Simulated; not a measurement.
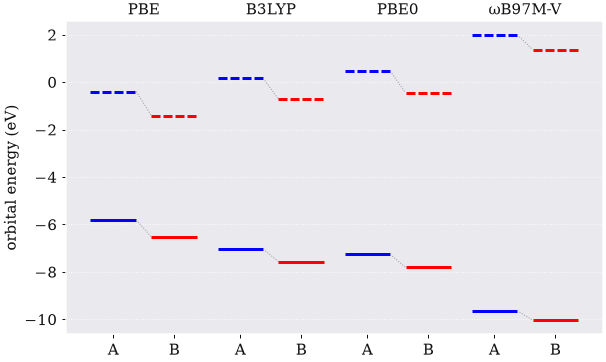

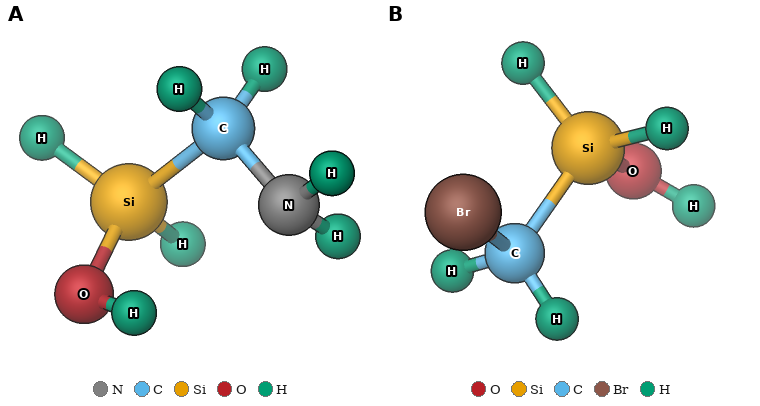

One change: A, CH₇NOSi (SMILES NC[SiH2]O), becomes B, CH₅BrOSi (SMILES O[SiH2]CBr). NH₂ on C is replaced by Br. HOMO (solid) and LUMO (dashed) computed in def2-TZVPP at PBE0-D4/def2-TZVP geometries, both minima by their frequencies, gas phase. Empty levels above zero depend strongly on the basis.

What does the change do to HOMO and LUMO?

PBE: the HOMO falls by 0.71 eV, the LUMO falls by 1.02 eV, and the separation goes from 5.41 to 5.10 eV. B3LYP: the HOMO falls by 0.52 eV, the LUMO falls by 0.88 eV, and the separation goes from 7.20 to 6.84 eV. PBE0: the HOMO falls by 0.55 eV, the LUMO falls by 0.92 eV, and the separation goes from 7.73 to 7.36 eV. ωB97M-V: the HOMO falls by 0.40 eV, the LUMO falls by 0.62 eV, and the separation goes from 11.63 to 11.41 eV.

Do the functionals agree on the effect?

They agree on the direction for both levels; the HOMO shift lies between −0.71 and −0.40 eV and the LUMO shift between −1.02 and −0.62 eV, while the separations themselves differ by up to 6.3 eV between functionals.

Known limits of this run: one conformer of each flexible molecule.
